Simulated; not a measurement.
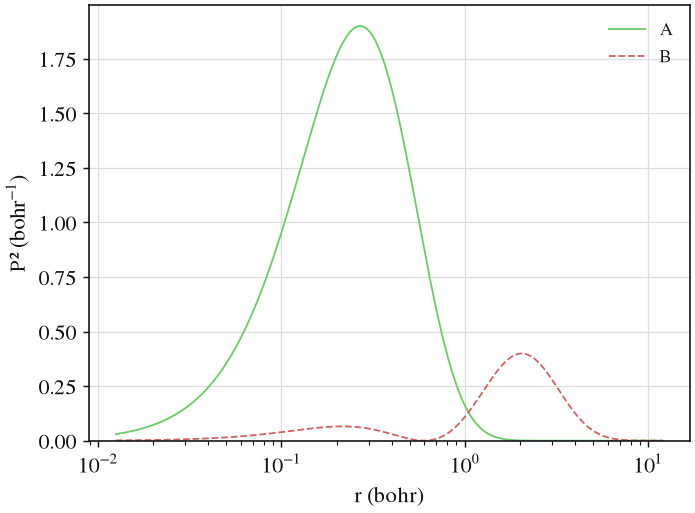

Atomic beryllium (Be); electrons: [He] 2s2. All numbers are computed, not measured: Dirac Kohn-Sham, LDA (Slater exchange, Perdew-Wang correlation), spin-unpolarised, spherical densities, finite nucleus (the in-house radial solver).

```
Z 4
configuration [He] 2s2 2p0 3s0
relativity Dirac
functional lda,pw
spin unpolarised
j_filling energy
nucleus finite rms 2.519 fm
c 137.035999084
```

The plot shows the radial probability densities P² (large components) of 2s and 1s.

Which curve belongs to which orbital?

Answer. A is 1s; B is 2s. 1s: outer maximum at 0.269 bohr, ⟨r⟩ = 0.425 bohr, 0 nodes, eigenvalue −104.9 eV; 2s: outer maximum at 2.04 bohr, ⟨r⟩ = 2.62 bohr, 1 node, eigenvalue −5.60 eV.

Run time: the run behind this took 0.05 s of wall time on one thread (processor not recorded).
